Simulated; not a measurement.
# The atoms of Na₆Ca₅Mg₃TiAl₈Fe₂Si₂₅O₇₇ glass

A Na₆Ca₅Mg₃TiAl₈Fe₂Si₂₅O₇₇ glass at 2.64 g/cm³. The cell comes from a melt at 3000 K, run with Guillot and Sator's pair potential (2007) with the boron terms of Wang and co-workers (2018) and cooled to 300 K at 200 K/ps. After that cell and atoms were relaxed with PBE, which took the density from 2.75 to 2.64 g/cm³. The frame is the periodic cell; solids at its faces reach over the edge.

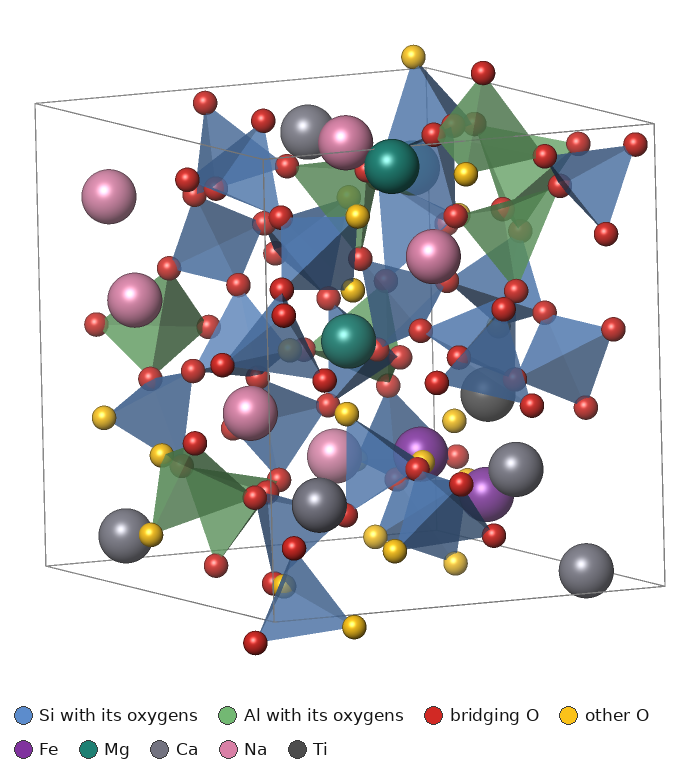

Each solid has a Si or Al atom inside and that atom's oxygens at its corners. 56 of the 77 oxygens (red) bridge: they belong to two or more such atoms. The other 21 (yellow) don't. Neighbouring polyhedra share one corner each, never an edge.

Values given without a source come from calculations.

Cost of the run (cell relaxation, PBE, spin-polarised, Na6Ca5Mg3TiAl8Fe2Si25O77, 127 atoms, k-mesh 1×1×1, cutoff 420 eV): 22 min of wall time on 8 threads of Arm Neoverse V1, shared host.
